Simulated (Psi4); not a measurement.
**SnH$_{3}$OF: single-point calculation**

The run: single-point calculation of SnH$_{3}$OF. Method and program: MP2/def2-SVPD, RHF, core potentials def2 (Psi4 1.11).

A bond length was changed on purpose from its optimised value.

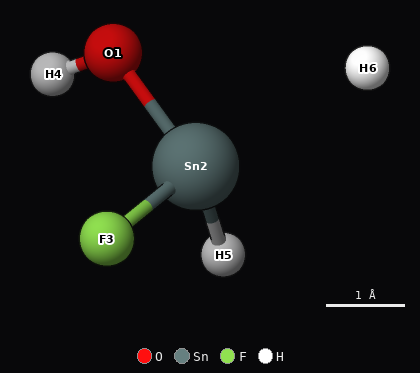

*The structure (ball-and-stick view, seen at a tilt; atoms are numbered from 1 in the order of the input). Sticks mark near contacts.*

**Input (input.inp)**
```
memory 2.2 GB

molecule mol {
  0 1
  O
  Sn 1 1.948363
  F 2 1.921818 1 105.29803
  H 1 0.960012 2 114.00826 3 -61.06827
  H 2 1.700645 3 104.31635 1 -117.88762
  H 2 3.045 5 120.78172 3 120.89324
  symmetry c1
}

set globals {
  basis def2-SVPD
  puream true
  e_convergence 1e-09
  d_convergence 1e-08
  scf_type pk
  num_frozen_docc 6
  mp2_type conv
}

e_tot, wfn = energy("mp2", return_wfn=True)
```

Machine: 1 thread of AMD EPYC (Zen 3), 32 GiB of memory available, shared host.

Launched with:
```bash
psi4 input.inp input.out -n 1
```

**What the program printed**
```
Psi4 1.11 release

   => Loading Basis Set <=

    Name: DEF2-SVPD
    Role: ORBITAL
    Keyword: BASIS

    !!!  WARNING: ECP capability is in beta. Please check occupations closely.  !!!

         ---------------------------------------------------------
                                   SCF
                              RHF Reference
                        1 Threads,   2098 MiB Core
         ---------------------------------------------------------

  ==> Geometry <==

    Molecular point group: c1
    Full point group: C1

    Geometry (in Angstrom), charge = 0, multiplicity = 1:

       Center              X                  Y                   Z               Mass
    ------------   -----------------  -----------------  -----------------  -----------------
         O            0.002898624811     0.214302820008    -1.806499898598    15.994914619570
         SN           0.002898624811     0.214302820008     0.141863101402   119.902201630000
         F            0.002898624811    -1.639418423884     0.648915342368    18.998403162730
         H            0.770409683291    -0.209940784822    -2.197098386838     1.007825032230
         H            1.459362326732     0.823285821379     0.774355476891     1.007825032230
         H           -2.675269969800     1.394143229202     0.982942519572     1.007825032230

  Running in c1 symmetry.

  Rotational constants: A =      0.31391  B =      0.17791  C =      0.13012 [cm^-1]
  Rotational constants: A =   9410.85355  B =   5333.58932  C =   3901.02559 [MHz]
  Nuclear repulsion =  141.578671636231775

  Charge       = 0
  Multiplicity = 1
  Electrons    = 42
  Nalpha       = 21
  Nbeta        = 21

  ==> Algorithm <==

  SCF Algorithm Type is PK.
  DIIS enabled.
  MOM disabled.
  Fractional occupation disabled.
  Guess Type is SAD.
  Energy threshold   = 1.00e-09
  Density threshold  = 1.00e-08
  Integral threshold = 1.00e-12

  ==> Primary Basis <==

  Basis Set: DEF2-SVPD
    Blend: DEF2-SVPD
    Number of shells: 42
    Number of basis functions: 102
    Number of Cartesian functions: 109
    Spherical Harmonics?: true
    Max angular momentum: 2

  Core potential: DEF2-SVPD
    Number of shells: 4
    Number of ECP primitives: 18
    Number of ECP core electrons: 28
    Max angular momentum: 3

  ==> Integral Setup <==

  Using in-core PK algorithm.
   Calculation information:
      Number of atoms:                   6
      Number of AO shells:              42
      Number of primitives:             73
      Number of atomic orbitals:       109
      Number of basis functions:       102

      Integral cutoff                 1.00e-12
      Number of threads:                 1

  Performing in-core PK
  Using 27599262 doubles for integral storage.
  We computed 389949 shell quartets total.
  Whereas there are 408156 unique shell quartets.

  ==> DiskJK: Disk-Based J/K Matrices <==

    J tasked:                  Yes
    K tasked:                  Yes
    wK tasked:                  No
    Memory [MiB]:             1573
    Schwarz Cutoff:          1E-12

  Minimum eigenvalue in the overlap matrix is 6.7969002134E-04.
  Reciprocal condition number of the overlap matrix is 1.0585426438E-04.
    Using symmetric orthogonalization.

  ==> Pre-Iterations <==

  SCF Guess: Superposition of Atomic Densities via on-the-fly atomic UHF (no occupation information).

   -------------------------
    Irrep   Nso     Nmo
   -------------------------
     A        102     102
   -------------------------
    Total     102     102
   -------------------------

  ==> Iterations <==

                        Total Energy        Delta E     RMS |[F,P]|

   @RHF iter SAD:  -386.96812763779167   -3.86968e+02   0.00000e+00
   @RHF iter   1:  -388.89086548990082   -1.92274e+00   6.91876e-03 ADIIS/DIIS
   @RHF iter   2:  -389.03550810560023   -1.44643e-01   5.25655e-03 ADIIS/DIIS
   @RHF iter   3:  -389.14582011261666   -1.10312e-01   5.08333e-04 ADIIS/DIIS
   @RHF iter   4:  -389.14786275398200   -2.04264e-03   1.94370e-04 ADIIS/DIIS
   @RHF iter   5:  -389.14827642418317   -4.13670e-04   4.59232e-05 DIIS
   @RHF iter   6:  -389.14831423363336   -3.78095e-05   2.25703e-05 DIIS
   @RHF iter   7:  -389.14831933991815   -5.10628e-06   7.91478e-06 DIIS
   @RHF iter   8:  -389.14832013563193   -7.95714e-07   1.76132e-06 DIIS
   @RHF iter   9:  -389.14832019095735   -5.53254e-08   3.56446e-07 DIIS
   @RHF iter  10:  -389.14832019343083   -2.47348e-09   8.96920e-08 DIIS
   @RHF iter  11:  -389.14832019357959   -1.48759e-10   2.40068e-08 DIIS
   @RHF iter  12:  -389.14832019358965   -1.00613e-11   5.70157e-09 DIIS
  Energy and wave function converged.

  ==> Post-Iterations <==

    Orbital Energies [Eh]
    ---------------------

    Doubly Occupied:

       1A    -26.263452     2A    -20.581871     3A     -5.953098
       4A     -4.144225     5A     -4.143427     6A     -4.141643
       7A     -1.529048     8A     -1.428806     9A     -1.409346
      10A     -1.406370    11A     -1.405809    12A     -1.392744
      13A     -1.293357    14A     -0.729051    15A     -0.666880
      16A     -0.627076    17A     -0.624606    18A     -0.583475
      19A     -0.528852    20A     -0.508546    21A     -0.347873

    Virtual:

      22A     -0.045516    23A      0.063127    24A      0.072235
      25A      0.082724    26A      0.125790    27A      0.145669
      28A      0.151674    29A      0.156953    30A      0.182814
      31A      0.194936    32A      0.224190    33A      0.232011
      34A      0.243477    35A      0.252634    36A      0.267125
      37A      0.285516    38A      0.298753    39A      0.315762
      40A      0.322643    41A      0.331462    42A      0.346949
      43A      0.401382    44A      0.407314    45A      0.414507
      46A      0.425615    47A      0.441898    48A      0.473560
      49A      0.494616    50A      0.501348    51A      0.538711
      52A      0.559208    53A      0.582398    54A      0.597782
      55A      0.612086    56A      0.669101    57A      0.705986
      58A      0.720715    59A      0.747416    60A      0.773408
      61A      0.803782    62A      0.833998    63A      0.847225
      64A      0.900647    65A      0.931692    66A      0.962020
      67A      0.997611    68A      1.024332    69A      1.039825
      70A      1.125446    71A      1.269315    72A      1.468967
      73A      1.612590    74A      1.727042    75A      1.771211
      76A      1.886888    77A      1.900270    78A      1.907123
      79A      1.921814    80A      1.932391    81A      1.963773
      82A      1.979709    83A      2.021022    84A      2.145888
      85A      2.184429    86A      2.207895    87A      2.295725
      88A      2.612802    89A      3.207077    90A      3.226048
      91A      3.388179    92A      3.393508    93A      3.749073
      94A      3.753309    95A      3.780788    96A      3.790224
      97A      3.807886    98A      4.254885    99A     15.550423
     100A     16.232268   101A     16.502542   102A     52.843774

    Final Occupation by Irrep:
              A
    DOCC [    21 ]
    NA   [    21 ]
    NB   [    21 ]

  @RHF Final Energy:  -389.14832019358965

   => Energetics <=

    Nuclear Repulsion Energy =            141.5786716362317748
    One-Electron Energy =                -902.0348746978525014
    Two-Electron Energy =                 371.3078828680310721
    Total Energy =                       -389.1483201935896545

Computation Completed

Properties will be evaluated at   0.000000,   0.000000,   0.000000 [a0]

Properties computed using the SCF density matrix

 Multipole Moments:

 ------------------------------------------------------------------------------------
     Multipole            Electronic (a.u.)      Nuclear  (a.u.)        Total (a.u.)
 ------------------------------------------------------------------------------------

 L = 1.  Multiply by 2.5417464519 to convert [e a0] to [Debye]
 Dipole X            :          1.7851716           -0.6282425            1.1569292
 Dipole Y            :         12.5503965          -11.9396543            0.6107423
 Dipole Z            :         11.2100929          -11.2071592            0.0029336
 Magnitude           :                                                    1.3082430

 ------------------------------------------------------------------------------------

	total time  =          2 seconds =       0.03 minutes
 MINTS: Wrapper to libmints.

   Calculation information:
      Number of threads:                 1
      Number of atoms:                   6
      Number of AO shells:              42
      Number of SO shells:              42
      Number of primitives:             73
      Number of atomic orbitals:       109
      Number of basis functions:       102

      Number of irreps:                  1
      Integral cutoff                 1.00e-12
      Number of functions per irrep: [ 102 ]

 OEINTS: Overlap, kinetic, potential, dipole, and quadrupole integrals
         stored in file 35.

      Computing two-electron integrals...done
      Computed 10483529 non-zero two-electron integrals.
        Stored in file 33.

  Module OCC Options:
  ----------------------------------------------------------------------------
  ACTIVE                        => (empty)
  BASIS_RELATIVISTIC            => (empty)
  BENCH                         => (empty)
  CACHELEVEL                    => (empty)
  CCL_ENERGY                    => (empty)
  CC_MAXITER                    => (empty)
  CC_TYPE                       => (empty)
  CEPA_OS_SCALE                 => (empty)
  CEPA_SOS_SCALE                => (empty)
  CEPA_SS_SCALE                 => (empty)
  CEPA_TYPE                     => (empty)
  CI_TYPE                       => (empty)
  CUBEPROP_BASIS_FUNCTIONS      => (empty)
  CUBEPROP_FILEPATH             => (empty)
  CUBEPROP_ISOCONTOUR_THRESHOLD => (empty)
  CUBEPROP_ORBITALS             => (empty)
  CUBEPROP_TASKS                => (empty)
  CUBIC_BASIS_TOLERANCE         => (empty)
  CUBIC_BLOCK_MAX_POINTS        => (empty)
  CUBIC_GRID_OVERAGE            => (empty)
  CUBIC_GRID_SPACING            => (empty)
  CUTOFF                        => (empty)
  DDX                           => (empty)
  DEBUG                         => (empty)
  DERTYPE                       => (empty)
  DF_BASIS_CC                   => (empty)
  DIE_IF_NOT_CONVERGED          => (empty)
  DIIS_MAX_VECS                 => (empty)
  DIIS_MIN_VECS                 => (empty)
  DKH_ORDER                     => (empty)
  DOCC                          => (empty)
  DO_DIIS                       => (empty)
  DO_LEVEL_SHIFT                => (empty)
  DO_SCS                        => (empty)
  DO_SOS                        => (empty)
  E3_SCALE                      => (empty)
  EA_POLES                      => (empty)
  EKT_EA                        => (empty)
  EKT_IP                        => (empty)
  EP_EA_POLES                   => (empty)
  EP_IP_POLES                   => (empty)
  EP_MAXITER                    => (empty)
  EXTERNAL_POTENTIAL_SYMMETRY   => (empty)
  E_CONVERGENCE                 => 1e-09           !
  FREEZE_CORE                   => (empty)
  FREEZE_CORE_POLICY            => (empty)
  FROZEN_DOCC                   => (empty)
  FROZEN_UOCC                   => (empty)
  INTEGRAL_PACKAGE              => (empty)
  IP_POLES                      => (empty)
  LEVEL_SHIFT                   => (empty)
  LITERAL_CFOUR                 => (empty)
  LS_THC_BASIS_TOLERANCE        => (empty)
  LS_THC_DF                     => (empty)
  LS_THC_PRUNING_SCHEME         => (empty)
  LS_THC_RADIAL_POINTS          => (empty)
  LS_THC_SPHERICAL_POINTS       => (empty)
  LS_THC_S_EPSILON              => (empty)
  LS_THC_WEIGHTS_TOLERANCE      => (empty)
  MAT_NUM_COLUMN_PRINT          => (empty)
  MAX_MOGRAD_CONVERGENCE        => (empty)
  MAX_RADIAL_MOMENT             => (empty)
  MBIS_D_CONVERGENCE            => (empty)
  MBIS_MAXITER                  => (empty)
  MBIS_PRUNING_SCHEME           => (empty)
  MBIS_RADIAL_POINTS            => (empty)
  MBIS_SPHERICAL_POINTS         => (empty)
  MOGRAD_DAMPING                => (empty)
  MOLDEN_WITH_VIRTUAL           => (empty)
  MO_MAXITER                    => (empty)
  MO_READ                       => (empty)
  MO_STEP_MAX                   => (empty)
  MO_WRITE                      => (empty)
  MP2_OS_SCALE                  => (empty)
  MP2_SOS_SCALE                 => (empty)
  MP2_SOS_SCALE2                => (empty)
  MP2_SS_SCALE                  => (empty)
  MP2_TYPE                      => CONV            !
  MP_TYPE                       => (empty)
  NAT_ORBS                      => (empty)
  NUM_FROZEN_DOCC               => 6               !
  NUM_FROZEN_UOCC               => (empty)
  NUM_GPUS                      => (empty)
  OCC_ORBS_PRINT                => (empty)
  OEPROP                        => (empty)
  OPT_METHOD                    => (empty)
  ORBITAL_OPTIMIZER_PACKAGE     => (empty)
  ORB_OPT                       => FALSE           !
  ORB_RESP_SOLVER               => (empty)
  ORTH_TYPE                     => (empty)
  OS_SCALE                      => (empty)
  PARENT_SYMMETRY               => (empty)
  PCG_BETA_TYPE                 => (empty)
  PCG_CONVERGENCE               => (empty)
  PCG_MAXITER                   => (empty)
  PCM                           => (empty)
  PE                            => (empty)
  PRINT                         => (empty)
  PRINT_NOONS                   => (empty)
  PROPERTIES                    => (empty)
  PROPERTIES_ORIGIN             => (empty)
  PUREAM                        => TRUE            !
  QC_MODULE                     => (empty)
  RAS1                          => (empty)
  RAS2                          => (empty)
  RAS3                          => (empty)
  RAS4                          => (empty)
  RELATIVISTIC                  => (empty)
  RELAXED                       => (empty)
  REMP_A                        => (empty)
  RESTRICTED_DOCC               => (empty)
  RESTRICTED_UOCC               => (empty)
  RMS_MOGRAD_CONVERGENCE        => (empty)
  R_CONVERGENCE                 => (empty)
  SCF_TYPE                      => PK              !
  SCREENING                     => (empty)
  SCS_TYPE                      => (empty)
  SOCC                          => (empty)
  SOS_TYPE                      => (empty)
  SPIN_SCALE_TYPE               => NONE            !
  SS_SCALE                      => (empty)
  SYMMETRIZE                    => (empty)
  TPDM_ABCD_TYPE                => (empty)
  WFN                           => (empty)
  WFN_TYPE                      => OMP2            !
  WRITER_FILE_LABEL             => (empty)
  ZORA_BASIS_TOLERANCE          => (empty)
  ZORA_NR_DEBUG                 => (empty)
  ZORA_PRUNING_SCHEME           => (empty)
  ZORA_RADIAL_POINTS            => (empty)
  ZORA_SPHERICAL_POINTS         => (empty)

 ==============================================================================
 ==============================================================================
 ==============================================================================

                             MP2

 ==============================================================================
 ==============================================================================
 ==============================================================================

	MO spaces per irreps...

	IRREP   FC    OCC   VIR  FV
	==============================
	   A     6    15    81    0
	==============================

	Memory is   2200 MB
	Cost of iabc is     80 MB
	Cost of abcd is    328 MB
	Switching to the incore algorithm for iabc..
	Switching to the incore algorithm for abcd..

	Computing MP2 energy using SCF MOs (Canonical MP2)...
	==============================================================================
	Nuclear Repulsion Energy (a.u.)    :   141.57867163623177
	SCF Energy (a.u.)                  :  -389.14832019358965
	REF Energy (a.u.)                  :  -389.14832019358965
	Alpha-Alpha Contribution (a.u.)    :    -0.06970169802949
	Alpha-Beta Contribution (a.u.)     :    -0.40660259664852
	Beta-Beta Contribution (a.u.)      :    -0.06970169802949
	Scaled_SS Correlation Energy (a.u.):    -0.04646779868633
	Scaled_OS Correlation Energy (a.u.):    -0.48792311597823
	SCS-MP2 Total Energy (a.u.)        :  -389.68271110825418
	SOS-MP2 Total Energy (a.u.)        :  -389.63624330956787
	SCSN-MP2 Total Energy (a.u.)       :  -389.39367017065348
	SCS-MP2-VDW Total Energy (a.u.)    :  -389.73847321532924
	SOS-PI-MP2 Total Energy (a.u.)     :  -389.71756382889760
	MP2 Correlation Energy (a.u.)      :    -0.54600599270750
	MP2 Total Energy (a.u.)            :  -389.69432618629713
	==============================================================================

	total time  =          3 seconds =       0.05 minutes

    Psi4 run time: 0:00:06.07
```

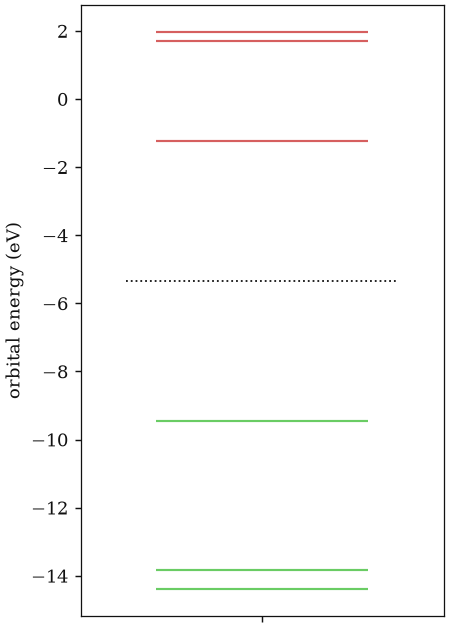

*Orbital energies near the frontier (SCF reference); the dotted line parts filled from empty levels, and levels within 0.02 eV of each other stand side by side.*

Highest filled −9.47 eV, lowest empty −1.24 eV, 8.23 eV apart.

**Key numbers**

```csv
quantity,value
outcome,converged
total energy,−389.694326 hartree
SCF energy,−389.148320 hartree
MP2 energy,−389.694326 hartree
correlation energy,−0.546006 hartree
basis functions,102
HOMO of the SCF reference,−9.47 eV
LUMO of the SCF reference,−1.24 eV
wall time,7.2 s
peak memory,0.64 GiB
```
